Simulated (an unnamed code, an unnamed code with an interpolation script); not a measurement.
# From a coarse GW mesh to bands everywhere: SiO2 (I-42d)

Aim: the G0W0 bands of SiO2 (I-42d) along the symmetry lines, with the gap off the mesh.

Calculated with the unnamed code; LDA, Wannier functions and G0W0, plane waves, PAW.

## 1. The starting structure

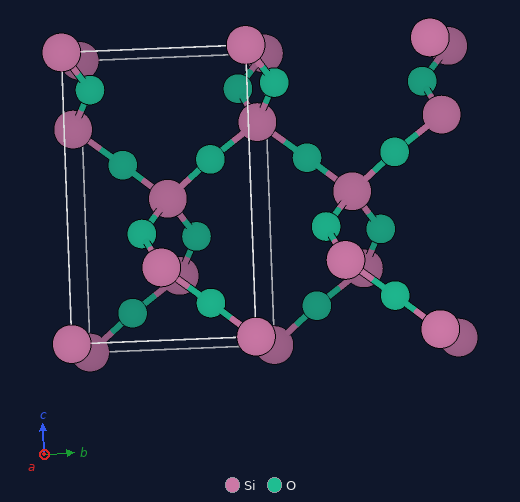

The starting structure, seen slightly off an axis (silicon pink, oxygen teal). 1×2×1 cells are drawn. This picture shows the conventional cell, with its axes. Bonds to atoms that aren't drawn are left out. Some periodic images of atoms are drawn too.

The cell and positions come from the Crystallography Open Database and are kept as given unless a step says otherwise.

## 2. LDA bands

The cheap functional maps the bands first; the places of the edges decide which points the dearer methods must see.

This step: DFT, LDA, plane waves, PAW; PAW set soft_1.

Input file input.yaml:

```yaml
crystal:
  lattice:
    - [-2.37405, 2.37405, 3.744]
    - [2.37405, -2.37405, 3.744]
    - [2.37405, 2.37405, -3.744]
  atoms:
    - { symbol: Si, position: [0.0, 0.0, 0.0] }
    - { symbol: Si, position: [0.75, 0.25, 0.5] }
    - { symbol: O, position: [0.99838, 0.625, 0.87338] }
    - { symbol: O, position: [0.375, 0.24838, 0.37338] }
    - { symbol: O, position: [0.75162, 0.125, 0.12662] }
    - { symbol: O, position: [0.875, 0.00162, 0.62662] }
kpoints:
  mp_grid: { grid: [6, 6, 6] }
  band_path:
    path:
      - [[0.0, 0.0, 0.0], [0.0, 0.0, 0.5], [0.25, 0.25, 0.25], [0.0, 0.5, 0.0], [0.0, 0.0, 0.0], [0.5, 0.5, -0.5], [0.35051897, 0.64948103, -0.35051897]]
      - [[-0.35051897, 0.35051897, 0.35051897], [0.0, 0.0, 0.0]]
      - [[0.0, 0.0, 0.5], [-0.20103795, 0.20103795, 0.5]]
      - [[0.5, 0.5, -0.20103795], [0.5, 0.5, -0.5]]
    npoints: 10
hamiltonian:
  xc: lda
  pseudopotentials: { kind: paw, paw: { folder: soft_1 }, xc_functional: pbe }
scf:
  occupations: { method: fermi_dirac, width: 0.02 }
  n_extra_bands: 44
output:
  eigenvalues: true
  forces: true
  stress: true
  fatbands: true
  write_density: true
  write_potential: true
  elf: true
  volumetric_format: npy
```

The run is started by

```
dft run input.yaml --threads 3 --pin off --max-ram 92160MiB --backend cuda --events-out ev --progress --plain --runs-dir out --devices 1 --max-vram 13GiB
```

Numbers of over 12 decimals in the logs are rounded to 6 here.

What it wrote:

```text
scf.n_extra_bands = 44 over 16 filled bands (N_el = 32.0): the run solves 60 bands
GPUs: using 1 of 1 available (devices: 1).
Engine: dft, x86_64-unknown-linux-gnu
Pseudopotentials: kind: paw
Pseudopotential: Si, paw, valence charge 4, recommended cutoff 420 eV (normal), soft_1/Si.paw
Pseudopotential: O, paw, valence charge 6, recommended cutoff 420 eV (normal), soft_1/O.paw
Functional definition: SPW92
  exchange = slater_x
  correlation = pw_c
device memory: the entry about to start is reckoned to put 2.3 GiB on a device that reports 19.1 GiB free (of which the cap on the GPU budget leaves the run 13.0 GiB)
GPU FFT provider: cuFFT
GPU libraries: cuBLAS 13.8.2, cuFFT 12.4.0, cuSOLVER 12.3.4
Crystal: 6 atoms, lattice volume = 84.406 Å³
Basis set: ecut = 420 eV, 1637 PW (Γ)
Bands: 60, of which v1, the nominal top of the filled ones, is band 16 counted from 1 (15 counted from 0)
Symmetry: 8 space group operations
Space group: I-42d (ITA 122), of the structure as read, at distance tolerance 4.4e-5 Å
k-points: 30 of 216 (time reversal used)
Non-local potential: Si, projectors of the file, l = 0: 2, l = 1: 2, l = 2: 1
Non-local potential: O, projectors of the file, l = 0: 2, l = 1: 2, l = 2: 1
PAW form: soft (Blöchl's): semilocal exchange-correlation on the pseudo side does not see the compensation charge
PAW frozen core: Si, regenerated for the run's functional, and the local potential with it (the file was generated under x = pbe(κ = 0.804, μ = 0.219515), c = pbe(β = 0.066725))
PAW frozen core: O, regenerated for the run's functional, and the local potential with it (the file was generated under x = pbe(κ = 0.804, μ = 0.219515), c = pbe(β = 0.066725))
PAW one-centre angular grid: Si, 110 points (default); XC on 64 Gauss nodes
PAW one-centre angular grid: O, 110 points (default); XC on 64 Gauss nodes
Initial density: superposition of atomic densities (chi_scale 0.1, normalization cell, long waves kept (reshape's long-wave potential 0.00 eV rms))
Initial wavefunctions: pseudopotential atomic-orbital guess
GPU buffer pool allocated for 46656 grid points (all kernels)
GPU transforms: local potential and band sums: pruned to the plane-wave sphere, on 36×36×36
Functional: x = slater, c = lda
SCF iter   1: F=—  HF=-3448.427515 eV  |F-HF|=—  |Δ(HF+E_count)|=         —  Δρ=1.17e-1  dr2=1.03e1  ethr=3.10e-3  ⟨swp⟩=6.0  Hψ=9456  notcnv=0  defer=681
preconditioner: auto → none  [insulator: Δε(μ)=7.286 eV  Ē_g=30.502 eV  σ=0.020 eV  W_gap=1.00  n_scr=14 (ndim 8)  ℏωp=22.9 eV  f_vac=0.102  D(μ)=0.00/eV (n_scr^D=0)  ε∞_Penn≈1.6]
SCF iter   2: F=—  HF=-3445.781199 eV  |F-HF|=—  |Δ(HF+E_count)|=    2.65e0  Δρ=6.37e-2  dr2=1.51e0  ethr=3.10e-3  ⟨swp⟩=3.0  Hψ=3026  notcnv=0  defer=1080
SCF iter   3: F=—  HF=-3445.362615 eV  |F-HF|=—  |Δ(HF+E_count)|=   4.19e-1  Δρ=1.86e-2  dr2=1.36e-1  ethr=3.10e-3  ⟨swp⟩=3.0  Hψ=2763  notcnv=0  defer=1080
SCF iter   4: F=—  HF=-3445.348460 eV  |F-HF|=—  |Δ(HF+E_count)|=   1.42e-2  Δρ=1.57e-3  dr2=7.43e-4  ethr=4.24e-4  ⟨swp⟩=2.5  Hψ=1089  notcnv=0  defer=1080
SCF iter   5: F=—  HF=-3445.348745 eV  |F-HF|=—  |Δ(HF+E_count)|=   2.85e-4  Δρ=1.98e-4  dr2=1.09e-5  ethr=2.32e-6  ⟨swp⟩=2.5  Hψ=1330  notcnv=0  defer=1080
SCF iter   6: F=—  HF=-3445.348800 eV  |F-HF|=—  |Δ(HF+E_count)|=   5.56e-5  Δρ=2.24e-5  dr2=2.34e-7  ethr=3.41e-8  ⟨swp⟩=2.1  Hψ=1980  notcnv=0  defer=1080
SCF iter   7: F=-3445.348801 eV  HF=-3445.348801 eV  |F-HF|=8.90e-10  |Δ(HF+E_count)|=   2.52e-8  Δρ=3.09e-6  dr2=2.81e-9  ethr=3.13e-10  ⟨swp⟩=22.0  Hψ=17470  notcnv=0
SCF 1 converged in 7 iterations: F = -3445.348801 eV  dr2 = 2.81e-9
[...]
device memory: the entry about to start is reckoned to put 2.6 GiB on a device that reports 15.1 GiB free (of which the cap on the GPU budget leaves the run 13.0 GiB)
NSCF: frozen V_eff on 94 k-points
SCF converged after 7 iterations
Free energy (F): -3445.348801 eV
Harris-Foulkes:  -3445.348801 eV  (|F-HF|=8.90e-10)
Internal energy: -3445.348801 eV  (E = F + TS)
E sigma→0 (E₀):  -3445.348801 eV
Fermi energy:    3.732905 eV
--- Per-component energies (eV) ---
  E_band       = -181.126292
  E_kinetic    = 771.675499
  E_local      = -2183.366213  (includes V_loc(G=0)·N_el)
  E_nonlocal   = 263.900395
  E_hartree    = 807.171594
  E_xc         = -394.813824
  E_vxc        = -459.938408  (∫ρ·V_xc dr)
  E_paw        = -1581.775748  (= ΣΔE_a)
  E_vpaw       = -187.744176  (= ΣTr[D̂ρ^β])
  E_aug_tail   = 0.003432  (compensation charges beyond the density's cutoff)
  E_ewald      = -1128.700283
  E_core_change = 0.556347  (= ΣΔE_core)
  E_smearing   = -0.000000  (= −TS)
  E_closure    = -0.000000  (closes the sum)
  Σ components = -3445.348801   (vs F -3445.348801, Δ=0.00e0)
--- Forces (eV/Å), atoms counted from 1 ---
  atom   1  Si     0.00000000    -0.00000000     0.00000000
  atom   2  Si     0.00000000     0.00000000     0.00000000
  atom   3  O     -0.00000000    -0.27697745    -0.00000000
  atom   4  O     -0.27697745    -0.00000000     0.00000000
  atom   5  O     -0.00000000     0.27697745     0.00000000
  atom   6  O      0.27697745    -0.00000000     0.00000000
  max |Σ_I F_I| component: 8.67e-18 eV/Å
--- Stress (GPa, compression-positive) ---
       -2.144221      -0.000000       0.000000
        0.000000      -2.144221       0.000000
        0.000000       0.000000      -4.164984
  P = ⅓ Tr σ = -2.8178 GPa (-28.178 kbar)
--- Band table (eV; the first three rows and the last of 30) ---
  k-point 0: bands = [... 12 lower, -0.5178, -0.2292, 0.8041, 0.8041, 6.6258, 9.2615, 11.8999, 11.8999, ... 40 higher]
  k-point 1: bands = [... 12 lower, -0.5315, -0.0641, 0.7542, 0.7589, 7.2631, 9.6885, 11.0781, 11.6682, ... 40 higher]
  k-point 2: bands = [... 12 lower, -0.3270, 0.1475, 0.6402, 0.6550, 8.6935, 10.5691, 10.5779, 10.9647, ... 40 higher]
  k-point 29: bands = [... 12 lower, -0.6973, -0.6973, 0.7012, 0.7012, 9.5984, 9.5984, 10.2797, 10.2797, ... 40 higher]
```

Elapsed: 9.6 s, on 1 × NVIDIA H100 80GB HBM3 (shared by 6 runs) with 3 threads of AMD EPYC 7R13 (Zen 3), shared host; peak memory 0.87 GiB; 11 s of CPU time.

The column dr2 measures how far the density is from self-consistency, as an energy; F and HF (Harris–Foulkes) agree once it is small.

Numbers from this step:

```yaml
pressure: -2.818 GPa
filled_bands: 16
gap: 5.822 eV
valence_top_at: Γ
conduction_bottom_at: Γ
least_direct_gap: 5.822 eV
```

The gap is direct, at Γ.

Electronic bands along the path, in eV, zero at the top of the highest nominally filled band:

```csv
point,band 13,band 14,band 15,band 16,band 17,band 18,band 19,band 20
Γ,-1.32,-1.03,0.00,0.00,5.82,8.46,11.10,11.10
X,-0.74,-0.74,-0.23,-0.23,9.25,9.25,9.94,9.94
P,-0.80,-0.80,-0.29,-0.29,9.24,9.24,9.70,9.70
N,-1.27,-0.68,-0.28,-0.18,8.21,8.95,9.79,10.00
Γ,-1.32,-1.03,0.00,0.00,5.82,8.46,11.10,11.10
M,-1.50,-1.50,-0.10,-0.10,8.79,8.79,9.48,9.48
S,-1.16,-1.02,-0.40,-0.13,8.84,9.10,9.44,9.75
jump to S0,-1.16,-1.02,-0.40,-0.13,8.84,9.10,9.44,9.75
Γ,-1.32,-1.03,0.00,0.00,5.82,8.46,11.10,11.10
jump to X,-0.74,-0.74,-0.23,-0.23,9.25,9.25,9.94,9.94
R,-0.86,-0.86,-0.28,-0.28,9.24,9.24,9.77,9.77
jump to G,-0.86,-0.86,-0.28,-0.28,9.24,9.24,9.77,9.77
M,-1.50,-1.50,-0.10,-0.10,8.79,8.79,9.48,9.48
```

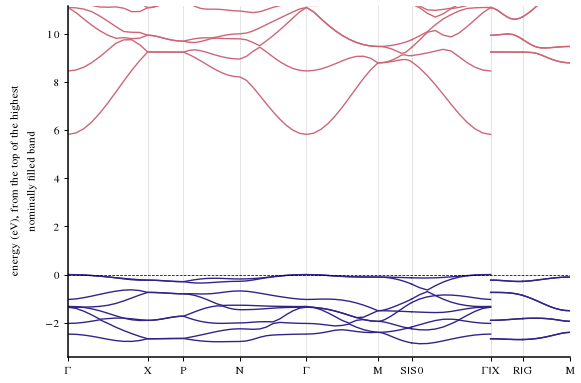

Electronic bands along the path; lines of filled and empty bands in two colours.

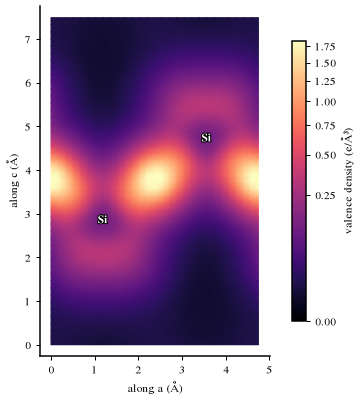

Valence density in the ac plane of the conventional cell at fractional y = 0.000, with atoms of Si within 0.2 Å of it. It is the smooth field of the valence electrons, not physical close to the nuclei. The map starts off the cell's origin, so that atoms lie inside it. The colour scale is stretched toward low values.

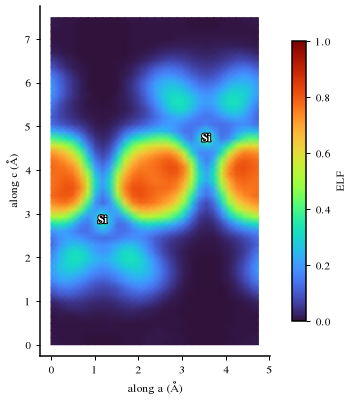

ELF in the ac plane of the conventional cell at fractional y = 0.000, with atoms of Si within 0.2 Å of it. It is the smooth field of the valence electrons, not physical close to the nuclei. The map starts off the cell's origin, so that atoms lie inside it.

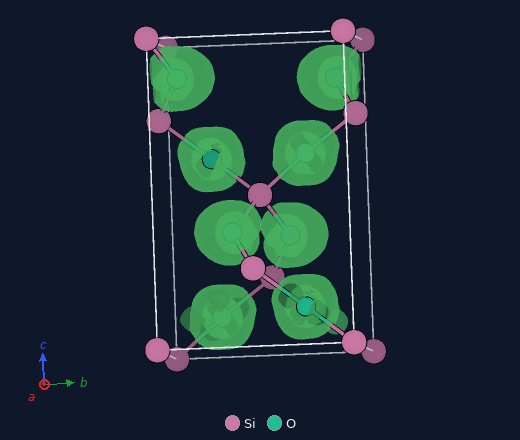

Surface of ELF = 0.78. Bonds to atoms that aren't drawn are left out.

## 3. Wannier functions (O:2p Si:3s Si:3p) on 6×6×6

Localised functions give a small Hamiltonian that interpolates between mesh points at no cost.

This step: maximally localised Wannier functions, LDA, plane waves, PAW; PAW set soft_1.

input.yaml, the sections that differ from step 2:

```yaml
kpoints:
  mp_grid: { grid: [6, 6, 6] }
scf:
  occupations: { method: fixed }
  n_extra_bands: 44
output:
  wannier:
    kmesh: [6, 6, 6]
    projections:
      - { species: O, l: p, shell: 2 }
      - { species: Si, l: s, shell: 3 }
      - { species: Si, l: p, shell: 3 }
    minimise: true
    write_hr: true
    seedname: w
    conv_tol: 1.0e-06
    max_iter: 20000
    stability_check: false
    disentanglement:
      window: [-8.17, 16.91]
      frozen_window: [-8.17, 9.63]
      conv_tol: 1.0e-08
# crystal, hamiltonian: as in step 2
```

What it wrote:

```text
[...]
GPUs: using 1 of 1 available (devices: 1).
[...]
GPU FFT provider: cuFFT
GPU libraries: cuBLAS 13.8.2, cuFFT 12.4.0, cuSOLVER 12.3.4
Crystal: 6 atoms, lattice volume = 84.406 Å³
Basis set: ecut = 420 eV, 1637 PW (Γ)
Bands: 60, of which v1, the nominal top of the filled ones, is band 16 counted from 1 (15 counted from 0)
Symmetry: 8 space group operations
[...]
k-points: 30 of 216 (time reversal used)
[...]
GPU buffer pool allocated for 46656 grid points (all kernels)
[...]
SCF iter   1: F=—  HF=-3448.427904 eV  |F-HF|=—  |Δ(HF+E_count)|=         —  Δρ=1.17e-1  dr2=1.03e1  ethr=3.10e-3  ⟨swp⟩=4.0  Hψ=6813  notcnv=0  defer=1229
[...]
SCF iter   7: F=-3445.348801 eV  HF=-3445.348801 eV  |F-HF|=1.55e-9  |Δ(HF+E_count)|=   8.36e-8  Δρ=3.11e-6  dr2=2.61e-9  ethr=3.13e-10  ⟨swp⟩=17.2  Hψ=16328  notcnv=0
SCF 1 converged in 7 iterations: F = -3445.348801 eV  dr2 = 2.61e-9
[...]
NSCF: frozen V_eff on 30 k-points, pencils in batches of 32, up to order 240
the band table was solved once the SCF had ended and its energy, with any forces and stress, was formed, with the checks that follow a solve (7099 applications of the Hamiltonian). They found nothing against the state; the energy, forces and stress were not computed again (output.eigenvalues in the input reference)
[...]
NSCF: frozen V_eff on 33 k-points
the Wannier pass solved 33 of the 216 points of its mesh, and has the states at the others by symmetry: states obtained by the crystal's operations at points that were solved too leave a residual of 2.05e-13 eV (read by the count's bands and the next), within 8.33e-6 eV
SCF converged after 7 iterations
Free energy (F): -3445.348801 eV
[...]
Internal energy: -3445.348801 eV  (E = F + TS)
E sigma→0 (E₀):  -3445.348801 eV
Fermi energy:    0.804111 eV
[...]
--- Band table (eV; the first three rows and the last of 30) ---
  k-point 0: bands = [... 12 lower, -0.5178, -0.2292, 0.8041, 0.8041, 6.6258, 9.2615, 11.8999, 11.8999, ... 40 higher]
  k-point 1: bands = [... 12 lower, -0.5315, -0.0641, 0.7542, 0.7589, 7.2631, 9.6885, 11.0781, 11.6682, ... 40 higher]
  k-point 2: bands = [... 12 lower, -0.3270, 0.1475, 0.6402, 0.6550, 8.6935, 10.5691, 10.5779, 10.9647, ... 40 higher]
  k-point 29: bands = [... 12 lower, -0.6973, -0.6973, 0.7012, 0.7012, 9.5984, 9.5984, 10.2797, 10.2797, ... 40 higher]
Wannier search: line search 1 of at most 20000: gauge-dependent spread (as the search counts it) 10.7295730 Å², largest recent change 1.6e0 Å² against conv_tol 1.0e-6 Å², 0 stops escaped
```

It took 8 s on 1 × NVIDIA H100 80GB HBM3 (shared by 6 runs) with 3 threads; peak memory 0.97 GiB.

w.win, one line in 2:

```text
! dft wannier90 interface
! states of the run's bands (counted from 1): 1-30
num_wann  = 20
conv_tol = 1e-6
dis_win_min = -8.17
dis_froz_min = -8.17
dis_num_iter = 10000
guiding_centres = true
write_hr = true
begin unit_cell_cart
                 -2.37405                  2.37405                    3.744
                  2.37405                  2.37405                   -3.744

Si                       0.0                      0.0                      0.0
O                    0.99838                    0.625                  0.87338
O                    0.75162                    0.125                  0.12662
end atoms_frac
mp_grid = 6 6 6
```

This step gave:

| Item | Value |
| --- | --- |
| gauge-invariant spread | 19.73 Å² |
| diagonal spread | 0.01128 Å² |
| off-diagonal spread | 8.838 Å² |
| total spread | 28.58 Å² |
| least projectability | 0.2769 |
| localisation steps | 70 |
| disentanglement steps | 168 |
| r.m.s. interpolation error | 0.001838 eV |
| r.m.s. error near the gap | 0.002533 eV |

Near the gap the model misses directly solved bands by 2.5 meV r.m.s. and by 36 meV at most in the window tested. This tests the starting bands, not the corrections carried with them.

Wannier functions, by row:

```csv
function,x (Å),y (Å),z (Å),spread (Å²),nearest atom,distance (Å)
1,1.187,2.924,2.808,0.706,O3,0.036
2,1.187,2.923,2.808,0.674,O3,0.037
3,1.187,3.032,2.808,0.732,O3,0.073
4,0.55,1.187,0.936,0.706,O4,0.036
5,0.658,1.187,0.936,0.732,O4,0.073
6,0.549,1.187,0.936,0.674,O4,0.037
7,-1.187,1.824,2.808,0.706,O5,0.036
8,-1.187,1.825,2.808,0.674,O5,0.037
9,-1.187,1.716,2.808,0.732,O5,0.073
10,-0.55,3.561,0.936,0.706,O6,0.036
11,-0.658,3.561,0.936,0.732,O6,0.073
12,-0.549,3.561,0.936,0.674,O6,0.037
13,0,0,0,2.593,Si1,0
14,0,2.374,1.872,2.593,Si2,0
15,0,0,0,2.843,Si1,0
16,0,0,0.592,2.313,Si1,0.592
17,0,0,-0.592,2.313,Si1,0.592
18,0,2.374,1.872,2.843,Si2,0
19,0,2.374,1.28,2.313,Si2,0.592
20,0,2.374,2.464,2.313,Si2,0.592
```

Frozen up to 8.82 eV; above it the model need not follow the bands. Electronic bands along the path, in eV, zero at the valence-band top:

```csv
point,band 13,band 14,band 15,band 16,band 17,band 18,band 19,band 20
Γ,-1.32,-1.03,0.00,0.00,5.82,8.46,11.19,11.19
X,-0.74,-0.74,-0.23,-0.23,9.29,9.29,10.09,10.09
P,-0.80,-0.80,-0.29,-0.29,9.28,9.28,10.27,10.27
N,-1.27,-0.68,-0.28,-0.18,8.21,9.24,10.01,10.06
Γ,-1.32,-1.03,0.00,0.00,5.82,8.46,11.19,11.19
M,-1.50,-1.50,-0.10,-0.10,8.79,8.79,9.48,9.48
S,-1.16,-1.02,-0.40,-0.13,8.84,9.33,9.64,9.86
jump to S0,-1.16,-1.02,-0.40,-0.13,8.84,9.33,9.64,9.86
Γ,-1.32,-1.03,0.00,0.00,5.82,8.46,11.19,11.19
jump to X,-0.74,-0.74,-0.23,-0.23,9.29,9.29,10.09,10.09
R,-0.86,-0.86,-0.28,-0.28,9.28,9.28,10.13,10.13
jump to G,-0.86,-0.86,-0.28,-0.28,9.28,9.28,10.13,10.13
M,-1.50,-1.50,-0.10,-0.10,8.79,8.79,9.48,9.48
```

The same for Kohn-Sham, solved directly:

(Unchanged from step 2.)

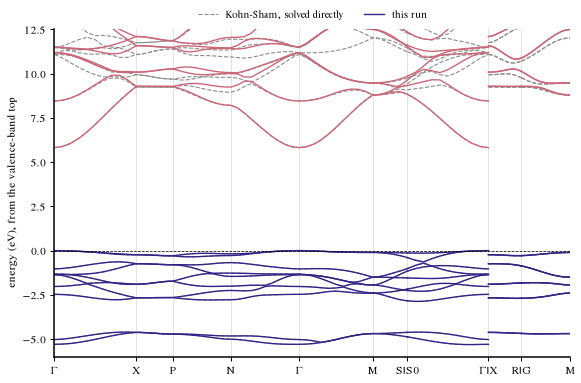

Electronic bands along the path; lines of filled and empty bands in two colours; dashed: Kohn-Sham, solved directly.

(Continued in part 2 of 2.)

[Paths, hosts, dates, memory and timing lines, banners, echoed tables and standing remarks are left out of the program output.]

[Logs are printed without paths, hosts, clocks, repeated set-up lines and the standing remarks that a program may print on its own settings, such as how far it seeks lower states.]

[Runs of the session that timed out or met a known fault of the program may be left out.]

[Hosts, paths, dates, database ids (printed as entryN), source tags and the programs' standing remarks are cut or masked in the printed files.]
